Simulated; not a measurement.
**HfF+ (triplet): trial inputs and their diagnosis**

2 inputs are run for HfF+ (triplet) as typed; the log has to tell whether the result can be used and what must change.

Method: the settings change from run to run; program: unnamed code, Gaussian basis.

31 further runs of the same task are left out: 12 for a known fault of the program, 8 that didn't finish, 11 set aside as unsound or not needed. Runs told in other sessions of the task aren't counted.

## (1) What is computed

The geometry is a PBE0/def2-TZVP stationary point (not a proven minimum) of the parent state, kept for this charge and spin. No spin-orbit coupling is included. Elements past krypton take def2 core potentials.

2 atoms, charge 1, spin multiplicity 3.

Atoms are counted from 1 here; the program's logs count them from 0.

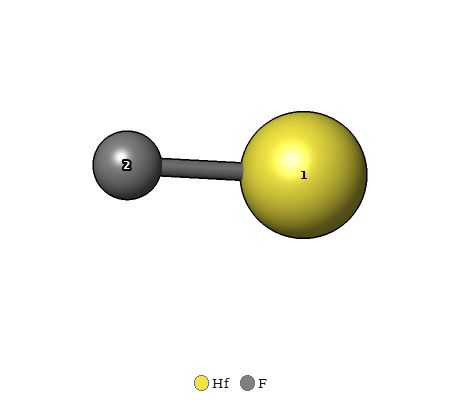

The geometry (hafnium yellow, fluorine grey); atoms are numbered from 1 in the order of the file.

## (2) Try 1

in.yaml

```yaml
crystal:
  periodic: [false, false, false]
  atoms:
    - {symbol: Hf, position_ang: [0.000000, 0.000000, 0.000000]}
    - {symbol: F, position_ang: [0.000000, 0.000000, 1.893800]}
basis:
  gaussian: {orbitals: def2-SVP}
total_charge: 1
magnetization: {spin_polarized: true, initial_magnetization: 3}
correlation: {method: bccd_t, electrons: outside_noble_gas}
```

Started as:

```
dft run in.yaml --threads 1 --pin off --events-out ev --progress --plain --max-ram 2393MiB
```

What it wrote:

```text
Error: a molecule whose nuclei and cores have a total charge of 21 cannot have a net charge of 1 together with 3 unpaired electrons
```

Wall time 0.03 s (1 thread of Arm Neoverse V1, shared host).

**Diagnosis.** The run was refused. The number of unpaired electrons doesn't fit the electron count. To mend it, make charge and initial_magnetization agree.

## (3) Try 2

in.yaml

```yaml
crystal:
  periodic: [false, false, false]
  atoms:
    - {symbol: Hf, position_ang: [0.000000, 0.000000, 0.000000]}
    - {symbol: F, position_ang: [0.000000, 0.000000, 1.893800]}
basis:
  gaussian: {orbitals: def2-SVP}
total_charge: 1
magnetization: {spin_polarized: false, initial_magnetization: 2}
correlation: {method: fic_mrcisd_q, electrons: outside_noble_gas, active_space: {window: {electrons: 4, orbitals: 4}, places: [1, 2]}}
```

The command is unchanged.

What it wrote:

```text
Error: invalid value for `correlation.active_space`: name one of window, places and ras
```

It took 0.03 s on 1 thread of Arm Neoverse V1, shared host.

**Diagnosis.** The run was refused. The active space is defined twice. Fix: keep one definition.

## (4) How the runs ended

| try | level | ended | cause | time |
| --- | --- | --- | --- | --- |
| 1 | BCCD(T) on UHF/def2-SVP | refused | the number of unpaired electrons doesn't fit the electron count | 0.03 s |
| 2 | MRCISD+Q(4,4)/def2-SVP | refused | the active space is defined twice | 0.03 s |

2 refused.
